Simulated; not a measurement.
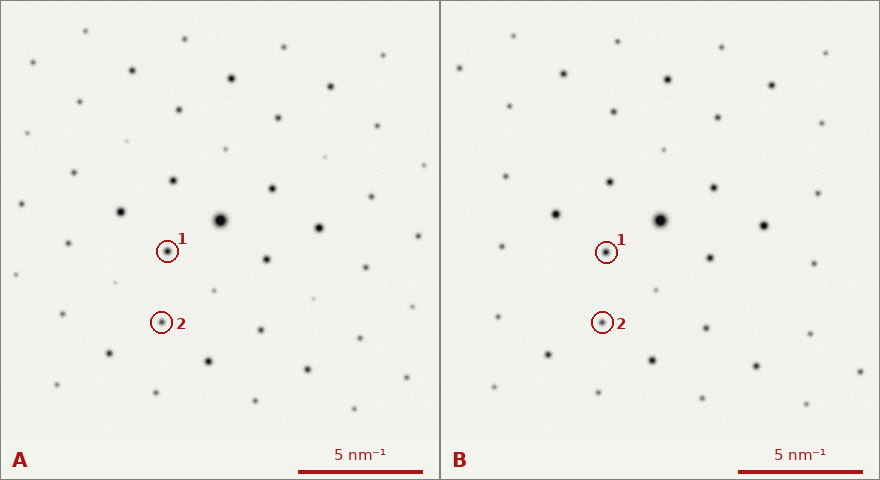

Kinematic electron diffraction patterns (300 kV, B = 0.5 Å², same scale) along [111] of the run's own cell, for the start and the end of one relaxation of Sc2I with DFT PBE, scalar-relativistic, plane waves, PAW. k mesh 8×8×6. The start is a generated model structure, and the relaxation ends in the nearest stationary point of its symmetry, not necessarily the ground state. Spot 1 is 0 -1 1 and spot 2 is 1 -2 1 in both.

Start structure:

```yaml
crystal:
  lattice:
    - [4.93752, 0.00000, 0.00000]
    - [0.00000, 4.93752, 0.00000]
    - [0.00000, 0.00000, 7.10813]
  atoms:
    - { symbol: Sc, position: [0.00000, 0.50000, 0.20300] }
    - { symbol: Sc, position: [0.00000, 0.50000, 0.70300] }
    - { symbol: Sc, position: [0.50000, 0.00000, 0.29700] }
    - { symbol: Sc, position: [0.50000, 0.00000, 0.79700] }
    - { symbol: I, position: [0.00000, 0.00000, 0.00000] }
    - { symbol: I, position: [0.50000, 0.50000, 0.50000] }
```

Q: Which pattern belongs to the start structure, and which to the relaxed one?

A: A is the start: its cell gives d(1) = 4.055 Å, d(2) = 2.109 Å and an angle of 29.5°. B is the relaxed structure, with d(1) = 3.942 Å (-2.8 %), d(2) = 2.106 Å (-0.1 %) and 29.7°.

Q: What did the relaxation do to the structure and the energy?

A: The volume changed by -7.7 % to 26.67 Å³ an atom; with the mean shift removed, the atoms moved by up to 0.30 Å relative to the cell; the space group went from P4_2/nmc (No. 137) to I4/mmm (No. 139); the free energy fell by 74 meV an atom. Relaxed cell: a = 4.983 Å, b = 4.983 Å, c = 6.442 Å, α = 90.00°, β = 90.00°, γ = 90.00°.

Cost: the PBE cell relaxation behind this (6 atoms in its input) took 2.1 min of wall time on one thread of Intel Xeon 6975P-C (Granite Rapids), with a peak memory of 0.7 GiB. The command was `dft run input.yaml --threads 1 --pin off --max-ram 2560MiB --backend cpu --events-out ev --progress --plain --runs-dir out`. The host was shared, and the program was a development build.
